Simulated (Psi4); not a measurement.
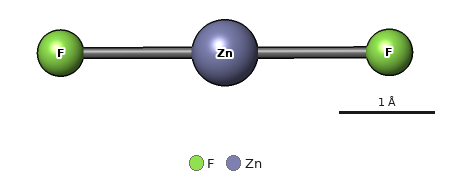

*The starting structure (ball-and-stick view, seen at a tilt). Sticks mark near contacts.*

# Geometry relaxation of ZnF2 (part 1 of 2)

- system: ZnF2, SMILES [F][Zn][F]
- method: B97-3c/def2-mTZVP, RKS (Psi4 1.11)

The geometry comes from this level: PBE0-D4/def2-TZVP.

## Output
```
Psi4 1.11 release

gradient() will perform analytic gradient computation.

   => Loading Basis Set <=

    Name: DEF2-MTZVP
    Role: ORBITAL
    Keyword: BASIS

   => B973C: Empirical Dispersion <=

        s6 =       1.000000
        s8 =       1.500000
        a1 =       0.370000
        a2 =       4.100000
        s9 =       1.000000

         ---------------------------------------------------------
                                   SCF
                              RKS Reference
                        1 Threads,   1525 MiB Core
         ---------------------------------------------------------

  ==> Geometry <==

    Molecular point group: c1
    Full point group: Cs

    Geometry (in Angstrom), charge = 0, multiplicity = 1:

       Center              X                  Y                   Z               Mass
    ------------   -----------------  -----------------  -----------------  -----------------
         F           -1.553037049275     0.765793149812    -0.000000000000    18.998403162730
         ZN          -0.000061653312    -0.000114990589     0.000000000000    63.929142010000
         F            1.553244511098    -0.765406209412     0.000000000000    18.998403162730

  Running in c1 symmetry.

  Rotational constants: A = 5781047.03806  B =      0.14797  C =      0.14797 [cm^-1]
  Rotational constants: A = 173311430135.41983  B =   4435.90367  C =   4435.90355 [MHz]
  Nuclear repulsion =  177.402342276259333

  Charge       = 0
  Multiplicity = 1
  Electrons    = 48
  Nalpha       = 24
  Nbeta        = 24

  ==> Algorithm <==

  SCF Algorithm Type is DF.
  DIIS enabled.
  MOM disabled.
  Fractional occupation disabled.
  Guess Type is SAD.
  Energy threshold   = 1.00e-08
  Density threshold  = 1.00e-08
  Integral threshold = 1.00e-12

  ==> Primary Basis <==

  Basis Set: DEF2-MTZVP
    Blend: DEF2-MTZVP
    Number of shells: 31
    Number of basis functions: 71
    Number of Cartesian functions: 76
    Spherical Harmonics?: true
    Max angular momentum: 2

  ==> DFT Potential <==

   => LibXC <=

    Version 7.1.2

   => Composite Functional: B973C <=

    Deriv               =              1
    GGA                 =           TRUE
    Meta                =          FALSE

    Exchange Hybrid     =          FALSE
    MP2 Hybrid          =          FALSE

   => Exchange-Correlation Functionals <=

   => LibXC Density Thresholds  <==

    XC_GGA_XC_B97_3C:  1.00E-14

   => Molecular Quadrature <=

    Radial Scheme          =       TREUTLER
    Pruning Scheme         =           NONE
    Nuclear Scheme         =       TREUTLER

    Blocking Scheme        =         OCTREE
    BS radius alpha        =              1
    Pruning alpha          =              1
    Radial Points          =             75
    Spherical Points       =            302
    Total Points           =          65378
    Total Blocks           =            576
    Max Points             =            256
    Max Functions          =             69
    Weights Tolerance      =       1.00E-15

   => Loading Basis Set <=

    Name: (DEF2-MTZVP AUX)
    Role: JKFIT
    Keyword: DF_BASIS_SCF

  ==> Integral Setup <==

  DFHelper Memory: AOs need 0.018 GiB; user supplied 1.021 GiB.
  SCF_SUBTYPE=INCORE selected. In-core MEM_DF algorithm will be used.
  Using in-core AOs.

  ==> MemDFJK: Density-Fitted J/K Matrices <==

    J tasked:                   Yes
    K tasked:                    No
    wK tasked:                   No
    Memory [MiB]:              1045
    Algorithm:                 Core
    Schwarz Cutoff:           1E-12
    Mask sparsity (%):       3.4914
    Fitting Condition:        1E-10

   => Auxiliary Basis Set <=

  Basis Set: (DEF2-MTZVP AUX)
    Blend: DEF2-UNIVERSAL-JKFIT
    Number of shells: 108
    Number of basis functions: 418
    Number of Cartesian functions: 563
    Spherical Harmonics?: true
    Max angular momentum: 6

  Cached 100.0% of DFT collocation blocks in 0.097 [GiB].

  Minimum eigenvalue in the overlap matrix is 8.2350459030E-03.
  Reciprocal condition number of the overlap matrix is 2.2038303683E-03.
    Using symmetric orthogonalization.

  ==> Pre-Iterations <==

  SCF Guess: Superposition of Atomic Densities via on-the-fly atomic UHF (no occupation information).

   -------------------------
    Irrep   Nso     Nmo
   -------------------------
     A         71      71
   -------------------------
    Total      71      71
   -------------------------

  ==> Iterations <==

                           Total Energy        Delta E     RMS |[F,P]|

   @DF-RKS iter SAD: -1976.73328886312288   -1.97673e+03   0.00000e+00
   @DF-RKS iter   1: -1976.98972192492033   -2.56433e-01   6.07070e-02 ADIIS/DIIS
   @DF-RKS iter   2: -1939.97394249076319    3.70158e+01   1.32036e-01 ADIIS
   @DF-RKS iter   3: -1976.92106516062790   -3.69471e+01   6.38503e-02 ADIIS/DIIS
   @DF-RKS iter   4: -1979.62394262716748   -2.70288e+00   5.49300e-03 ADIIS/DIIS
   @DF-RKS iter   5: -1979.63897514149653   -1.50325e-02   3.46199e-03 ADIIS/DIIS
   @DF-RKS iter   6: -1979.64994347361358   -1.09683e-02   1.28239e-03 ADIIS/DIIS
   @DF-RKS iter   7: -1979.65129854771203   -1.35507e-03   5.21185e-05 DIIS
   @DF-RKS iter   8: -1979.65130135320578   -2.80549e-06   2.48722e-06 DIIS
   @DF-RKS iter   9: -1979.65130136542462   -1.22188e-08   3.08891e-07 DIIS
   @DF-RKS iter  10: -1979.65130136555331   -1.28694e-10   3.80825e-08 DIIS
   @DF-RKS iter  11: -1979.65130136555308    2.27374e-13   6.70284e-09 DIIS
  Energy and wave function converged.

  ==> Post-Iterations <==

   Electrons on quadrature grid:
      Ntotal   =   47.9999620780 ; deviation = -3.792e-05

    Orbital Energies [Eh]
    ---------------------

    Doubly Occupied:

       1A   -345.597872     2A    -41.760497     3A    -36.861372
       4A    -36.861372     5A    -36.857503     6A    -24.200083
       7A    -24.200073     8A     -4.684675     9A     -3.123958
      10A     -3.123958    11A     -3.116589    12A     -1.036215
      13A     -1.026562    14A     -0.504799    15A     -0.486592
      16A     -0.486592    17A     -0.481356    18A     -0.481356
      19A     -0.364535    20A     -0.357988    21A     -0.333305
      22A     -0.333305    23A     -0.310091    24A     -0.310091

    Virtual:

      25A     -0.099564    26A      0.025360    27A      0.025360
      28A      0.139206    29A      0.240307    30A      0.501277
      31A      0.501277    32A      0.532525    33A      0.539179
      34A      0.595174    35A      0.595174    36A      0.753041
      37A      0.815434    38A      0.815435    39A      0.934606
      40A      0.934606    41A      1.033803    42A      1.312528
      43A      1.633801    44A      1.986140    45A      1.986149
      46A      1.992995    47A      1.992995    48A      2.001778
      49A      2.001787    50A      2.067788    51A      2.067788
      52A      2.250358    53A      2.250358    54A      2.644174
      55A      2.713536    56A      3.056715    57A      3.056715
      58A      3.102020    59A      3.102020    60A      3.173161
      61A      3.310130    62A      3.427243    63A      3.820127
      64A      3.889764    65A      4.378110    66A      4.378110
      67A      4.557884    68A      4.557884    69A      5.118848
      70A     56.242681    71A     56.417914

    Final Occupation by Irrep:
              A
    DOCC [    24 ]
    NA   [    24 ]
    NB   [    24 ]

  @DF-RKS Final Energy: -1979.65130136555308

   => Energetics <=

    Nuclear Repulsion Energy =            177.4023422762593327
    One-Electron Energy =               -3116.7986516893288353
    Two-Electron Energy =                1052.4261516085798576
    DFT Exchange-Correlation Energy =     -92.6739930224014898
    Empirical Dispersion Energy =          -0.0071505386619084
    VV10 Nonlocal Energy =                  0.0000000000000000
    Total Energy =                      -1979.6513013655530813

Computation Completed

Properties will be evaluated at   0.000000,   0.000000,   0.000000 [a0]

Properties computed using the SCF density matrix

 Multipole Moments:

 ------------------------------------------------------------------------------------
     Multipole            Electronic (a.u.)      Nuclear  (a.u.)        Total (a.u.)
 ------------------------------------------------------------------------------------

 L = 1.  Multiply by 2.5417464519 to convert [e a0] to [Debye]
 Dipole X            :         -0.0003539            0.0000332           -0.0003207
 Dipole Y            :         -0.0006327            0.0000619           -0.0005708
 Dipole Z            :         -0.0000000           -0.0000000           -0.0000000
 Magnitude           :                                                    0.0006547

 ------------------------------------------------------------------------------------

	total time  =          3 seconds =       0.05 minutes

         ------------------------------------------------------------
                                   SCF GRAD
         ------------------------------------------------------------

  ==> Geometry <==

    Molecular point group: c1
    Full point group: Cs

    Geometry (in Angstrom), charge = 0, multiplicity = 1:

       Center              X                  Y                   Z               Mass
    ------------   -----------------  -----------------  -----------------  -----------------
         F           -1.553037049275     0.765793149812    -0.000000000000    18.998403162730
         ZN          -0.000061653312    -0.000114990589     0.000000000000    63.929142010000
         F            1.553244511098    -0.765406209412     0.000000000000    18.998403162730

  Nuclear repulsion =  177.402342276259333

  ==> Basis Set <==

  Basis Set: DEF2-MTZVP
    Blend: DEF2-MTZVP
    Number of shells: 31
    Number of basis functions: 71
    Number of Cartesian functions: 76
    Spherical Harmonics?: true
    Max angular momentum: 2

  ==> DFJKGrad: Density-Fitted SCF Gradients <==

    Gradient:                    1
    J tasked:                  Yes
    K tasked:                   No
    wK tasked:                  No
    Integrals threads:           1
    Memory [MiB]:             1144
    Schwarz Cutoff:          1E-12
    Fitting Condition:       1E-10

   => Auxiliary Basis Set <=

  Basis Set: (DEF2-MTZVP AUX)
    Blend: DEF2-UNIVERSAL-JKFIT
    Number of shells: 108
    Number of basis functions: 418
    Number of Cartesian functions: 563
    Spherical Harmonics?: true
    Max angular momentum: 6

  ==> DFT Potential <==

   => LibXC <=

    Version 7.1.2

   => Composite Functional: B973C <=

    Deriv               =              1
    GGA                 =           TRUE
    Meta                =          FALSE

    Exchange Hybrid     =          FALSE
    MP2 Hybrid          =          FALSE

   => Exchange-Correlation Functionals <=

   => LibXC Density Thresholds  <==

    XC_GGA_XC_B97_3C:  1.00E-14

   => Molecular Quadrature <=

    Radial Scheme          =       TREUTLER
    Pruning Scheme         =           NONE
    Nuclear Scheme         =       TREUTLER

    Blocking Scheme        =         OCTREE
    BS radius alpha        =              1
    Pruning alpha          =              1
    Radial Points          =             75
    Spherical Points       =            302
    Total Points           =          65378
    Total Blocks           =            576
    Max Points             =            256
    Max Functions          =             69
    Weights Tolerance      =       1.00E-15

  -Total Gradient:
     Atom            X                  Y                   Z
    ------   -----------------  -----------------  -----------------
       1        0.001183427624    -0.000574454740     0.000000000000
       2       -0.000017127859    -0.000009181247    -0.000000000000
       3       -0.001165873438     0.000583603999     0.000000000000

	total time  =          0 seconds =       0.00 minutes

    			-----------------------------------------

    			 OPTKING 3.0: for geometry optimizations

    			        with contributions from

    			-----------------------------------------

	                            ===> Fragment 1 <==

	 Z (Atomic Numbers)          Masses                          Geom
	       9.000000            18.998403         -2.93481469  1.44713932 -0.00000000
	      30.000000            63.929142         -0.00011651 -0.00021730  0.00000000
	       9.000000            18.998403          2.93520673 -1.44640811  0.00000000

	 - Coordinate -           - BOHR/RAD -       - ANG/DEG -
	 R(1,2)           =         3.272200           1.731574
	 R(2,3)           =         3.272245           1.731598
	 L(1,2,3)         =         3.141189         179.976851
	 l(1,2,3)         =         3.141593         180.000000

	        --- Internal Coordinate Step in ANG or DEG, aJ/ANG or AJ/DEG ---
	-------------------------------------------------------------------------------
	           Coordinate      Previous         Force          Change          New
	           ----------      --------        ------          ------        ------
	               R(1,2)       1.73157        0.01084        0.00215       1.73373
	               R(2,3)       1.73160        0.01074        0.00213       1.73373
	             L(1,2,3)     179.97685        0.00000        0.00615     179.98300
	             l(1,2,3)     180.00000       -0.00000       -0.00000     180.00000
	-------------------------------------------------------------------------------

	                                 ==> Convergence Check <==

	Measures of convergence in internal coordinates in au.

	Criteria marked as inactive (o), active & met (*), and active & unmet ( ).

	----------------------------------------------------------------------------------------------~
	   Step    Total Energy     Delta E     Max Force     RMS Force      Max Disp      RMS Disp   ~
	----------------------------------------------------------------------------------------------~
	  Convergence Criteria     1.00e-06 *    3.00e-04 *             o    1.20e-03 *             o~
	----------------------------------------------------------------------------------------------~
	     1   -1979.65130137   -1.98e+03      1.32e-03      9.26e-04 o    4.07e-03      2.86e-03 o  ~
	----------------------------------------------------------------------------------------------

Next Geometry in Ang
	Fragment 1 (Ang)

	    F  -1.5549753548   0.7667142180  -0.0000000000
	   Zn  -0.0000288296  -0.0000623832   0.0000000000
	    F   1.5551499930  -0.7663798850  -0.0000000000

    Structure for next step:
    Molecular point group: c1
    Full point group: Cs

    Geometry (in Angstrom), charge = 0, multiplicity = 1:

    F            0.766691027722     1.554989824087    -0.000000000000
    ZN          -0.000085573436     0.000043298881     0.000000000000
    F           -0.766403075293    -1.555135523717    -0.000000000000

gradient() will perform analytic gradient computation.

   => Loading Basis Set <=

    Name: DEF2-MTZVP
    Role: ORBITAL
    Keyword: BASIS

   => B973C: Empirical Dispersion <=
```

Run time: the Psi4 run behind this (3 atoms in its input) took 6.3 s of wall time on one thread of Intel Xeon 6975P-C (Granite Rapids). Launch command: `psi4 -i calc.in -o calc.out -n 1`. The host was shared with other jobs.
